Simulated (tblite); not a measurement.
# Geometry relaxation, with input and output: C2H5BF2O2Si (part 1 of 2)

System: C2H5BF2O2Si.
Method: GFN2-xTB geometry optimisation, gas phase (tblite 0.8.0).

It belongs to a series of runs on one base structure; here: H on C replaced by BF2.

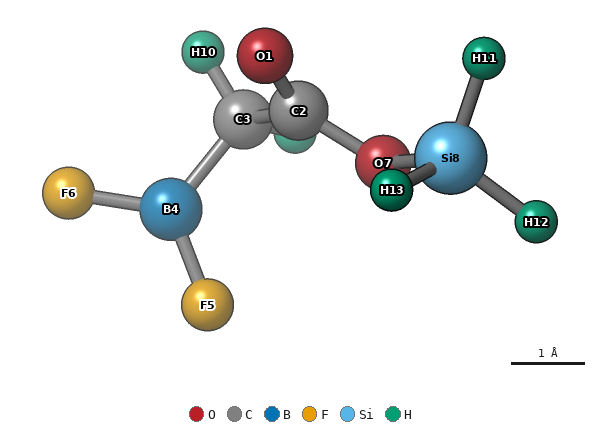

The structure as given in the input (ball-and-stick view, seen at a tilt; atoms are numbered from 1 in the order of the input). Bond lengths as drawn: B–C 1.60 Å, B–F 1.43 to 1.44 Å, C–C 1.50 Å, C–H 1.10 to 1.11 Å, C–O 1.27 to 1.39 Å, H–Si 1.46 to 1.48 Å and O–Si 1.74 Å.

Key numbers

- outcome: converged
- total energy: −749.9521 eV
- hardware: 1 CPU thread, shared host
- peak memory: 0.18 GiB

Input file
```
{"job": {"kind": "relax", "xc": "GFN2-xTB", "basis": "xTB"}, "charge": 0, "multiplicity": 1}
O      0.283900     0.485600     1.683000
C      0.133400    -0.193000     0.623700
C      1.273400    -1.059900     0.162100
B      2.180100    -0.235700    -0.863200
F      1.626800     0.250700    -2.086900
F      3.571500    -0.024600    -0.555200
O     -1.039400    -0.134300    -0.119500
Si    -2.397900     0.860600     0.334400
H      0.864600    -1.955700    -0.355300
H      1.871900    -1.393700     1.027200
H     -2.899000     0.445800     1.652700
H     -3.478900     0.687100    -0.661700
H     -1.994800     2.267600     0.383800
```

The first line tells a small driver script what to run in tblite; the rest is the geometry in Å.

Run as:
```bash
OMP_NUM_THREADS=1 python <driver script> task.json out
```

The program's output
```
step      E/eV     max force
  0    -748.86562    4.407
  1    -749.36636    4.672
  2    -749.62338    1.729
  3    -749.70077    0.995
  4    -749.76890    0.654
  5    -749.78856    0.528
  6    -749.83088    0.409
  7    -749.84965    0.492
  8    -749.88206    0.534
  9    -749.90398    0.419
 10    -749.92018    0.374
 11    -749.92800    0.223
 12    -749.93239    0.153
 13    -749.93523    0.123
 14    -749.93734    0.122
 15    -749.93892    0.124
 16    -749.94047    0.131
 17    -749.94188    0.110
 18    -749.94275    0.069
 19    -749.94315    0.061
 20    -749.94343    0.064
 21    -749.94380    0.077
 22    -749.94426    0.080
 23    -749.94473    0.064
 24    -749.94514    0.056
 25    -749.94551    0.051
 26    -749.94590    0.057
 27    -749.94632    0.066
 28    -749.94677    0.071
 29    -749.94717    0.049
 30    -749.94744    0.039
 31    -749.94758    0.025
 32    -749.94768    0.030
 33    -749.94780    0.037
 34    -749.94798    0.041
 35    -749.94821    0.043
 36    -749.94841    0.036
 37    -749.94853    0.029
 38    -749.94862    0.032
 39    -749.94874    0.034
 40    -749.94886    0.029
 41    -749.94896    0.024
 42    -749.94903    0.023
 43    -749.94910    0.026
 44    -749.94919    0.028
 45    -749.94929    0.026
 46    -749.94938    0.027
 47    -749.94948    0.031
 48    -749.94962    0.039
 49    -749.94983    0.040
 50    -749.95009    0.041
 51    -749.95030    0.032
 52    -749.95042    0.023
 53    -749.95048    0.016
 54    -749.95052    0.017
 55    -749.95055    0.017
 56    -749.95059    0.022
 57    -749.95065    0.026
 58    -749.95072    0.024
 59    -749.95077    0.021
 60    -749.95081    0.024
 61    -749.95088    0.030
 62    -749.95097    0.033
 63    -749.95109    0.033
 64    -749.95117    0.022
 65    -749.95121    0.021
 66    -749.95126    0.027
 67    -749.95135    0.037
 68    -749.95154    0.047
 69    -749.95182    0.046
 70    -749.95202    0.031
 71    -749.95209    0.016
 72    -749.95212    0.009
```

Trajectory as extended XYZ (Å, eV, eV/Å), 37 of the 73 frames kept, from step=0 to step=72
```
13
Properties=species:S:1:pos:R:3:forces:R:3 step=0 energy=-748.86562
O     0.2839    0.4856    1.6830   -0.9810  -2.1790  -3.7030
C     0.1334   -0.1930    0.6237   -1.4080   2.6550   2.8550
C     1.2734   -1.0599    0.1621   -0.0890  -0.4950  -0.8620
B     2.1801   -0.2357   -0.8632    1.4250   0.9810  -1.4120
F     1.6268    0.2507   -2.0869    1.7820  -1.0040   2.9470
F     3.5715   -0.0246   -0.5552   -3.4890  -0.2860  -1.2040
O    -1.0394   -0.1343   -0.1195    1.5190   0.3430   1.6010
Si   -2.3979    0.8606    0.3344    0.4680  -0.2620   0.0330
H     0.8646   -1.9557   -0.3553    0.1590   0.4850   0.2210
H     1.8719   -1.3937    1.0272   -0.3750   0.2970  -0.2870
H    -2.8990    0.4458    1.6527    0.2230  -0.1030  -0.1840
H    -3.4789    0.6871   -0.6617    0.6160  -0.2450   0.0710
H    -1.9948    2.2676    0.3838    0.1510  -0.1870  -0.0770
13
Properties=species:S:1:pos:R:3:forces:R:3 step=2 energy=-749.62338
O     0.2639    0.4692    1.6478   -0.3820   0.0320  -0.1600
C     0.0969   -0.1672    0.6364    0.9640  -0.0320   0.5270
C     1.2701   -1.0645    0.1383   -0.1680   0.6350  -0.1590
B     2.2117   -0.2165   -0.8934   -0.9620  -0.9550   1.0730
F     1.6795    0.2249   -2.0069    0.5630   0.2460  -0.0790
F     3.4748   -0.0303   -0.5918   -0.1290   0.2910  -0.5420
O    -1.0052   -0.1212   -0.0755   -0.6910   0.2530  -0.0850
Si   -2.3821    0.8513    0.3342    0.3810  -0.0970   0.1360
H     0.8672   -1.9438   -0.3505   -0.1250  -0.0820  -0.1590
H     1.8597   -1.3846    1.0171   -0.3860   0.2790  -0.3630
H    -2.8919    0.4425    1.6474    0.1980  -0.1160  -0.1190
H    -3.4590    0.6791   -0.6595    0.5870  -0.2790   0.0010
H    -1.9899    2.2618    0.3815    0.1530  -0.1760  -0.0720
13
Properties=species:S:1:pos:R:3:forces:R:3 step=4 energy=-749.76890
O     0.2448    0.4765    1.6493    0.0250   0.0330   0.1190
C     0.1149   -0.1666    0.6433   -0.4410   0.3350   0.1120
C     1.2555   -1.0455    0.1284   -0.4940  -0.3290   0.2740
B     2.1761   -0.2512   -0.8582   -0.0220   0.1150  -0.1430
F     1.7212    0.2291   -1.9879    0.0060   0.1460  -0.2540
F     3.4432   -0.0184   -0.6269    0.1480   0.0380  -0.0070
O    -1.0181   -0.1085   -0.0636    0.2130  -0.1710  -0.0810
Si   -2.3595    0.8444    0.3407    0.0730   0.0610   0.1120
H     0.8615   -1.9402   -0.3560   -0.1820   0.0980  -0.0780
H     1.8375   -1.3679    0.9968   -0.1360   0.1130   0.0010
H    -2.8797    0.4351    1.6410    0.1400  -0.1250   0.0300
H    -3.4219    0.6617   -0.6591    0.4970  -0.2720  -0.0480
H    -1.9800    2.2519    0.3773    0.1730  -0.0420  -0.0370
13
Properties=species:S:1:pos:R:3:forces:R:3 step=6 energy=-749.83088
O     0.2348    0.4872    1.6626   -0.0870   0.2060   0.1660
C     0.0957   -0.1472    0.6552   -0.0500  -0.2220  -0.0250
C     1.2128   -1.0509    0.1397    0.1590   0.2550  -0.1750
B     2.1580   -0.2582   -0.8530    0.0790   0.2830  -0.2690
F     1.7440    0.2412   -1.9946   -0.2240  -0.0030  -0.1240
F     3.4319   -0.0111   -0.6456   -0.0150  -0.1490   0.2340
O    -1.0137   -0.1127   -0.0652   -0.0850   0.0420  -0.0600
Si   -2.3405    0.8447    0.3530    0.0520  -0.0020   0.0450
H     0.8399   -1.9345   -0.3665   -0.3430  -0.0430  -0.0290
H     1.8150   -1.3519    0.9900   -0.0550  -0.0980   0.2570
H    -2.8615    0.4204    1.6412    0.0980  -0.1140   0.1420
H    -3.3612    0.6292   -0.6641    0.2780  -0.2500  -0.1670
H    -1.9595    2.2443    0.3722    0.1910   0.0950   0.0040
13
Properties=species:S:1:pos:R:3:forces:R:3 step=8 energy=-749.88206
O     0.2165    0.5062    1.6784   -0.2410  -0.0420  -0.2010
C     0.0748   -0.1377    0.6722    0.3070  -0.1970  -0.0750
C     1.1830   -1.0432    0.1409    0.4350   0.2200  -0.2180
B     2.1448   -0.2448   -0.8657   -0.0400   0.0910  -0.0180
F     1.7474    0.2542   -2.0142   -0.2140  -0.0540  -0.0040
F     3.4225   -0.0149   -0.6452   -0.1540  -0.1540   0.2000
O    -1.0143   -0.1146   -0.0704   -0.0590   0.1160   0.1520
Si   -2.3192    0.8463    0.3692   -0.0550   0.0370   0.0140
H     0.7942   -1.9271   -0.3765   -0.1710   0.2510   0.1810
H     1.7870   -1.3427    0.9990   -0.1060  -0.1210  -0.0020
H    -2.8357    0.3975    1.6521    0.0840  -0.0380   0.1130
H    -3.2806    0.5777   -0.6825    0.0860  -0.1730  -0.1900
H    -1.9247    2.2435    0.3678    0.1280   0.0640   0.0480
13
Properties=species:S:1:pos:R:3:forces:R:3 step=10 energy=-749.92018
O     0.1896    0.5179    1.6804   -0.0600  -0.1750  -0.1540
C     0.0719   -0.1385    0.6780    0.1640   0.1490  -0.1420
C     1.1822   -1.0275    0.1317    0.0740   0.0070   0.0460
B     2.1328   -0.2278   -0.8787   -0.1100  -0.1210   0.1240
F     1.7356    0.2615   -2.0309   -0.0980  -0.0320   0.0680
F     3.4079   -0.0271   -0.6318   -0.0660  -0.0160   0.0460
O    -1.0146   -0.1118   -0.0659    0.0510  -0.0570   0.0530
Si   -2.3071    0.8505    0.3826   -0.1040   0.0370  -0.0280
H     0.7483   -1.9039   -0.3730    0.0300   0.3330   0.1670
H     1.7598   -1.3433    1.0057    0.0160  -0.0870  -0.1890
H    -2.8101    0.3774    1.6676    0.0640   0.0550   0.0130
H    -3.2111    0.5265   -0.7083    0.0130  -0.0580  -0.0760
H    -1.8895    2.2466    0.3677    0.0240  -0.0350   0.0720
13
Properties=species:S:1:pos:R:3:forces:R:3 step=12 energy=-749.93239
O     0.1812    0.5140    1.6760    0.0810  -0.0030   0.0730
C     0.0794   -0.1342    0.6694   -0.0710   0.1280  -0.0450
C     1.1888   -1.0202    0.1300   -0.0880   0.0260   0.0890
B     2.1264   -0.2282   -0.8776   -0.0040  -0.0630   0.0250
F     1.7259    0.2601   -2.0295   -0.0590  -0.0220   0.0770
F     3.4000   -0.0318   -0.6247    0.0090   0.0350  -0.0070
O    -1.0134   -0.1134   -0.0631    0.0000  -0.0580  -0.1120
Si   -2.3094    0.8524    0.3835    0.0140  -0.0460  -0.0470
H     0.7378   -1.8825   -0.3638   -0.0400   0.0740  -0.0150
H     1.7563   -1.3499    0.9994    0.1170  -0.0680  -0.0590
H    -2.8010    0.3762    1.6725    0.0400   0.0690  -0.0110
H    -3.1960    0.5119   -0.7190    0.0080  -0.0220  -0.0290
H    -1.8802    2.2461    0.3720   -0.0060  -0.0500   0.0610
13
Properties=species:S:1:pos:R:3:forces:R:3 step=14 energy=-749.93734
O     0.1814    0.5125    1.6776   -0.0010   0.0990   0.0470
C     0.0793   -0.1250    0.6647   -0.0370  -0.0450   0.0730
C     1.1863   -1.0152    0.1344   -0.0070   0.0060  -0.0030
B     2.1232   -0.2325   -0.8747    0.0380   0.0160  -0.0020
F     1.7184    0.2583   -2.0239   -0.0510  -0.0180   0.0460
F     3.3965   -0.0315   -0.6228    0.0150   0.0250  -0.0180
O    -1.0130   -0.1167   -0.0684    0.0190   0.0490  -0.0480
Si   -2.3091    0.8501    0.3808    0.0370  -0.0600  -0.0570
H     0.7299   -1.8689   -0.3612   -0.0900  -0.0440  -0.0700
H     1.7614   -1.3566    0.9927    0.0720  -0.0320   0.0160
H    -2.7943    0.3799    1.6739    0.0240   0.0530  -0.0110
H    -3.1882    0.5036   -0.7256   -0.0080  -0.0090  -0.0180
H    -1.8763    2.2424    0.3778   -0.0110  -0.0400   0.0420
13
Properties=species:S:1:pos:R:3:forces:R:3 step=16 energy=-749.94047
O     0.1804    0.5177    1.6806   -0.0750   0.0610  -0.0430
C     0.0770   -0.1206    0.6677    0.0710  -0.0740   0.0810
C     1.1833   -1.0132    0.1378    0.0410  -0.0720  -0.0210
B     2.1226   -0.2342   -0.8726   -0.0100   0.0320   0.0290
F     1.7095    0.2565   -2.0181   -0.0300  -0.0010   0.0040
F     3.3956   -0.0295   -0.6227    0.0090   0.0160  -0.0260
O    -1.0102   -0.1158   -0.0747    0.0800   0.0610   0.0530
Si   -2.3064    0.8450    0.3756    0.0010  -0.0060  -0.0250
H     0.7179   -1.8613   -0.3639   -0.0390  -0.0080  -0.0230
H     1.7686   -1.3629    0.9886   -0.0240  -0.0070  -0.0080
H    -2.7873    0.3856    1.6741    0.0140   0.0270  -0.0190
H    -3.1817    0.4962   -0.7319   -0.0240  -0.0060  -0.0210
H    -1.8737    2.2369    0.3845   -0.0140  -0.0240   0.0190
13
Properties=species:S:1:pos:R:3:forces:R:3 step=18 energy=-749.94275
O     0.1762    0.5257    1.6815   -0.0160  -0.0080  -0.0230
C     0.0793   -0.1216    0.6738    0.0670   0.0150   0.0080
C     1.1835   -1.0158    0.1397    0.0130  -0.0500   0.0130
B     2.1220   -0.2334   -0.8694   -0.0380   0.0190   0.0220
F     1.7004    0.2547   -2.0126   -0.0090   0.0150  -0.0120
F     3.3955   -0.0267   -0.6244   -0.0110   0.0150  -0.0280
O    -1.0029   -0.1119   -0.0768    0.0550  -0.0040   0.0420
Si   -2.3044    0.8405    0.3695   -0.0050   0.0210   0.0000
H     0.7067   -1.8563   -0.3675    0.0170   0.0110   0.0150
H     1.7737   -1.3692    0.9853   -0.0490  -0.0360   0.0010
H    -2.7814    0.3923    1.6728   -0.0010  -0.0040  -0.0180
H    -3.1796    0.4909   -0.7379   -0.0110  -0.0070  -0.0130
H    -1.8733    2.2312    0.3912   -0.0120   0.0130  -0.0070
13
Properties=species:S:1:pos:R:3:forces:R:3 step=20 energy=-749.94343
O     0.1750    0.5278    1.6814    0.0480  -0.0040   0.0280
C     0.0831   -0.1218    0.6753   -0.0010   0.0270  -0.0100
C     1.1847   -1.0185    0.1404   -0.0030   0.0100   0.0160
B     2.1202   -0.2320   -0.8677   -0.0110   0.0070  -0.0070
F     1.6977    0.2549   -2.0115   -0.0140   0.0130   0.0030
F     3.3947   -0.0250   -0.6264   -0.0180   0.0180  -0.0180
O    -0.9986   -0.1109   -0.0753   -0.0040  -0.0120  -0.0090
Si   -2.3039    0.8402    0.3677    0.0160   0.0000  -0.0100
H     0.7050   -1.8554   -0.3679    0.0100  -0.0100   0.0040
H     1.7727   -1.3731    0.9851   -0.0160  -0.0550   0.0280
H    -2.7804    0.3938    1.6714   -0.0050  -0.0120  -0.0130
H    -3.1803    0.4897   -0.7398    0.0090  -0.0050   0.0000
H    -1.8742    2.2308    0.3924   -0.0100   0.0240  -0.0140
13
Properties=species:S:1:pos:R:3:forces:R:3 step=22 energy=-749.94426
O     0.1777    0.5299    1.6832    0.0730   0.0090   0.0310
C     0.0882   -0.1192    0.6770   -0.0500  -0.0210   0.0070
C     1.1857   -1.0213    0.1431   -0.0020   0.0380   0.0000
B     2.1165   -0.2297   -0.8659    0.0220  -0.0150  -0.0250
F     1.6926    0.2567   -2.0099   -0.0340   0.0060   0.0250
F     3.3917   -0.0211   -0.6308   -0.0090   0.0200   0.0000
O    -0.9933   -0.1106   -0.0740   -0.0400   0.0210  -0.0240
Si   -2.3016    0.8400    0.3646    0.0190  -0.0090  -0.0120
H     0.7034   -1.8546   -0.3678   -0.0040  -0.0130  -0.0040
H     1.7693   -1.3834    0.9873    0.0090  -0.0330   0.0240
H    -2.7792    0.3944    1.6683   -0.0050  -0.0140  -0.0140
H    -3.1794    0.4871   -0.7424    0.0290  -0.0010   0.0120
H    -1.8761    2.2323    0.3924   -0.0080   0.0120  -0.0220
13
Properties=species:S:1:pos:R:3:forces:R:3 step=24 energy=-749.94514
O     0.1850    0.5327    1.6862    0.0330  -0.0050  -0.0160
C     0.0916   -0.1169    0.6805   -0.0160  -0.0460   0.0180
C     1.1864   -1.0234    0.1469    0.0000  -0.0040  -0.0110
B     2.1130   -0.2281   -0.8649    0.0190  -0.0310  -0.0040
F     1.6834    0.2594   -2.0064   -0.0450  -0.0020   0.0330
F     3.3881   -0.0148   -0.6360    0.0100   0.0180   0.0120
O    -0.9884   -0.1087   -0.0736   -0.0120   0.0400   0.0150
Si   -2.2980    0.8395    0.3601   -0.0090   0.0170   0.0090
H     0.7005   -1.8533   -0.3678   -0.0040   0.0070  -0.0010
H     1.7655   -1.3976    0.9906    0.0050   0.0220  -0.0180
H    -2.7775    0.3943    1.6636   -0.0030  -0.0140  -0.0140
H    -3.1755    0.4830   -0.7454    0.0300   0.0000   0.0040
H    -1.8785    2.2344    0.3913   -0.0070  -0.0030  -0.0280
13
Properties=species:S:1:pos:R:3:forces:R:3 step=26 energy=-749.94590
O     0.1935    0.5343    1.6878   -0.0110  -0.0240  -0.0230
C     0.0930   -0.1180    0.6843    0.0430   0.0030  -0.0030
C     1.1866   -1.0253    0.1491   -0.0030  -0.0470  -0.0120
B     2.1116   -0.2291   -0.8645   -0.0080  -0.0120   0.0260
F     1.6728    0.2615   -2.0012   -0.0320  -0.0060   0.0250
F     3.3858   -0.0086   -0.6392    0.0100   0.0070   0.0080
O    -0.9855   -0.1046   -0.0722    0.0260   0.0100   0.0400
Si   -2.2958    0.8406    0.3576   -0.0250   0.0290   0.0210
H     0.6980   -1.8520   -0.3680   -0.0060  -0.0020  -0.0090
H     1.7630   -1.4070    0.9920    0.0070   0.0460  -0.0330
H    -2.7765    0.3929    1.6589   -0.0090  -0.0120   0.0030
H    -3.1699    0.4797   -0.7475    0.0120  -0.0020  -0.0180
H    -1.8809    2.2361    0.3881   -0.0040   0.0090  -0.0250
13
Properties=species:S:1:pos:R:3:forces:R:3 step=28 energy=-749.94677
O     0.2036    0.5346    1.6889   -0.0060  -0.0190   0.0230
C     0.0975   -0.1196    0.6877    0.0420   0.0500  -0.0270
C     1.1871   -1.0300    0.1501   -0.0040  -0.0300  -0.0100
B     2.1097   -0.2312   -0.8623   -0.0210   0.0210   0.0250
F     1.6580    0.2632   -1.9926   -0.0060  -0.0060   0.0110
F     3.3834   -0.0007   -0.6421   -0.0110  -0.0070   0.0030
O    -0.9812   -0.0988   -0.0677    0.0170  -0.0220   0.0140
Si   -2.2948    0.8438    0.3560   -0.0040   0.0010   0.0070
H     0.6947   -1.8516   -0.3691   -0.0170  -0.0360  -0.0220
H     1.7610   -1.4147    0.9916    0.0300   0.0250  -0.0060
H    -2.7765    0.3900    1.6539   -0.0180  -0.0040   0.0250
H    -3.1625    0.4760   -0.7511    0.0000  -0.0010  -0.0280
H    -1.8843    2.2395    0.3819   -0.0010   0.0300  -0.0140
13
Properties=species:S:1:pos:R:3:forces:R:3 step=30 energy=-749.94744
O     0.2121    0.5337    1.6913    0.0210  -0.0030   0.0330
C     0.1038   -0.1183    0.6892   -0.0050   0.0130  -0.0050
C     1.1874   -1.0359    0.1503   -0.0020   0.0100  -0.0040
B     2.1069   -0.2317   -0.8590   -0.0150   0.0220  -0.0030
F     1.6451    0.2644   -1.9845    0.0070   0.0050  -0.0060
F     3.3803    0.0056   -0.6447   -0.0240  -0.0120   0.0070
O    -0.9766   -0.0949   -0.0631   -0.0070  -0.0090  -0.0150
Si   -2.2941    0.8464    0.3550    0.0150  -0.0200  -0.0070
H     0.6911   -1.8537   -0.3714   -0.0110  -0.0300  -0.0050
H     1.7613   -1.4199    0.9911    0.0340  -0.0040   0.0080
H    -2.7778    0.3875    1.6509   -0.0150   0.0110   0.0180
H    -3.1565    0.4732   -0.7557    0.0070   0.0040  -0.0140
H    -1.8875    2.2441    0.3757   -0.0060   0.0130  -0.0050
13
Properties=species:S:1:pos:R:3:forces:R:3 step=32 energy=-749.94768
O     0.2152    0.5328    1.6931    0.0110  -0.0060   0.0000
C     0.1056   -0.1172    0.6896   -0.0080  -0.0240   0.0170
C     1.1872   -1.0376    0.1502    0.0000   0.0040   0.0030
B     2.1052   -0.2308   -0.8581   -0.0140   0.0030  -0.0110
F     1.6421    0.2651   -1.9829    0.0050   0.0140  -0.0140
F     3.3786    0.0066   -0.6448   -0.0150  -0.0060   0.0100
O    -0.9754   -0.0944   -0.0624    0.0030   0.0090   0.0000
Si   -2.2934    0.8462    0.3545    0.0020  -0.0050  -0.0010
H     0.6899   -1.8558   -0.3721    0.0060   0.0010   0.0190
H     1.7634   -1.4208    0.9908    0.0120  -0.0010  -0.0120
H    -2.7791    0.3877    1.6511   -0.0050   0.0190  -0.0030
H    -3.1548    0.4730   -0.7578    0.0130   0.0050  -0.0050
H    -1.8888    2.2459    0.3737   -0.0100  -0.0120  -0.0020
13
Properties=species:S:1:pos:R:3:forces:R:3 step=34 energy=-749.94798
O     0.2202    0.5310    1.6957   -0.0170  -0.0150  -0.0230
C     0.1069   -0.1181    0.6918    0.0120  -0.0270   0.0210
C     1.1869   -1.0393    0.1505    0.0010  -0.0170   0.0060
B     2.1015   -0.2292   -0.8581   -0.0110  -0.0160  -0.0100
F     1.6388    0.2674   -1.9825    0.0000   0.0170  -0.0150
F     3.3747    0.0071   -0.6439   -0.0010   0.0040   0.0060
O    -0.9735   -0.0931   -0.0615    0.0180   0.0100   0.0300
Si   -2.2924    0.8454    0.3537   -0.0180   0.0190   0.0060
H     0.6888   -1.8585   -0.3711    0.0180   0.0200   0.0310
H     1.7675   -1.4221    0.9893   -0.0100   0.0080  -0.0300
H    -2.7813    0.3899    1.6512    0.0040   0.0200  -0.0200
H    -3.1510    0.4730   -0.7610    0.0120   0.0010  -0.0010
H    -1.8915    2.2469    0.3710   -0.0090  -0.0230   0.0010
13
Properties=species:S:1:pos:R:3:forces:R:3 step=36 energy=-749.94841
O     0.2291    0.5275    1.6998   -0.0280  -0.0140   0.0020
C     0.1106   -0.1213    0.6968    0.0150   0.0040   0.0070
C     1.1868   -1.0432    0.1511    0.0040  -0.0140  -0.0030
B     2.0944   -0.2277   -0.8588    0.0070  -0.0220  -0.0130
F     1.6308    0.2727   -1.9811   -0.0020   0.0120  -0.0060
F     3.3670    0.0097   -0.6426    0.0100   0.0140  -0.0050
O    -0.9689   -0.0894   -0.0575    0.0040  -0.0070   0.0350
Si   -2.2911    0.8455    0.3522   -0.0160   0.0190  -0.0020
H     0.6868   -1.8619   -0.3677    0.0070   0.0020   0.0160
H     1.7735   -1.4258    0.9853   -0.0090   0.0050  -0.0170
H    -2.7845    0.3943    1.6493    0.0050   0.0140  -0.0200
H    -3.1421    0.4720   -0.7674    0.0020  -0.0080  -0.0020
H    -1.8967    2.2480    0.3658    0.0010  -0.0050   0.0070
```

Timing: the GFN2-xTB geometry optimisation behind this (13 atoms in its input) needed 0.41 s (wall time) on one thread of Arm Neoverse V1. The machine was shared with other jobs.
